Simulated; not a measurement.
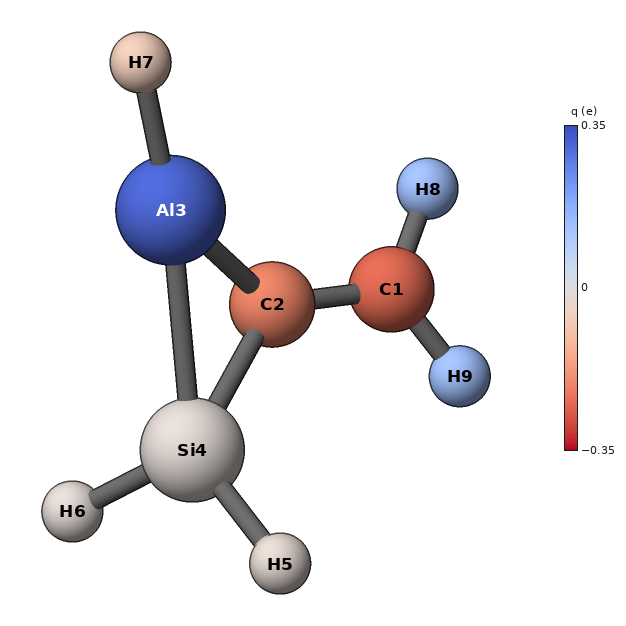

Atoms are coloured by their Mulliken charges. Computed geometry: PBE0-D4/def2-TZVP optimisation. No frequency run is at hand to confirm it as a minimum. Method: RKS PBE0-D4/def2-TZVP.

List the Mulliken charges.

| atom | value (e) |
| --- | --- |
| C1 | −0.24 |
| C2 | −0.21 |
| Al3 | 0.30 |
| Si4 | −0.01 |
| H5 | −0.02 |
| H6 | −0.01 |
| H7 | −0.06 |
| H8 | 0.13 |
| H9 | 0.13 |

Mulliken values depend strongly on the basis set and can even reverse the polarity of a bond.

Time and hardware: the PBE0-D4/def2-TZVP run behind this (9 atoms in its input) took 38 s on 2 threads of Arm Neoverse V1. The host was shared, so the time is rough. The program was a development build.
